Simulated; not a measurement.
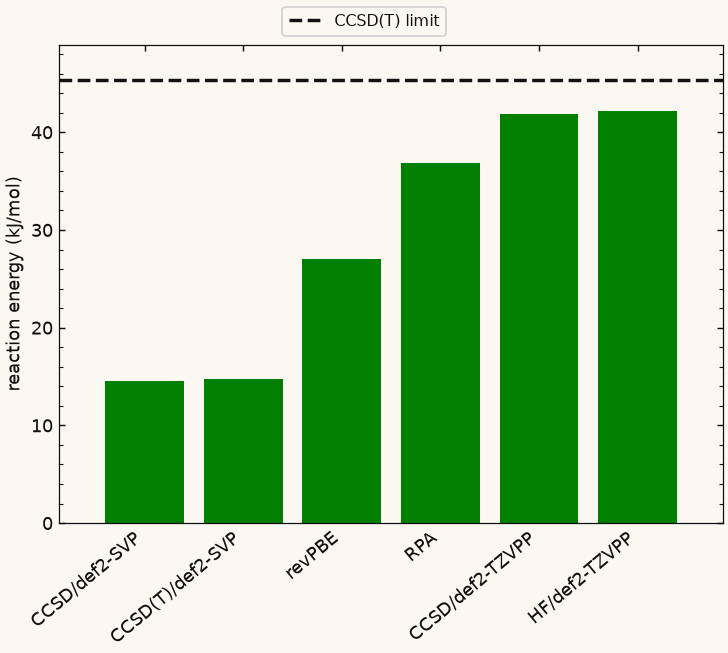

Electronic reaction energy of B₂SiH₃F (FB1B[SiH2]1) + SiNH₃F₂ (N[SiH](F)F) → B₂SiNH₄F (NB1[SiH2]B1F) + SiH₂F₂ (F[SiH2]F) (SMILES in brackets) at several levels (functionals in def2-TZVPP unless a basis is named), isolated molecules at PBE0-D4 triple-zeta geometries, minima by their frequencies, no zero-point or thermal terms. The line is frozen-core CCSD(T) at the basis limit (MP2 extrapolated from triple and quadruple zeta, plus CCSD(T) less MP2 in a smaller set). RPA holds a correlation term that converges slowly with the basis, so part of the distance to the limit is basis error. The distance of CCSD/def2-SVP, CCSD(T)/def2-SVP and CCSD/def2-TZVPP to the limit includes basis error.

### What range do the values span, the line included?

From 14.5 kJ/mol (CCSD/def2-SVP) to 45.4 kJ/mol (CCSD(T) limit).

### Which level comes closest to the line (CCSD(T) limit), and which misses most?

Closest HF/def2-TZVPP (42.1 kJ/mol), against 45.4 kJ/mol; farthest CCSD/def2-SVP (14.5 kJ/mol).
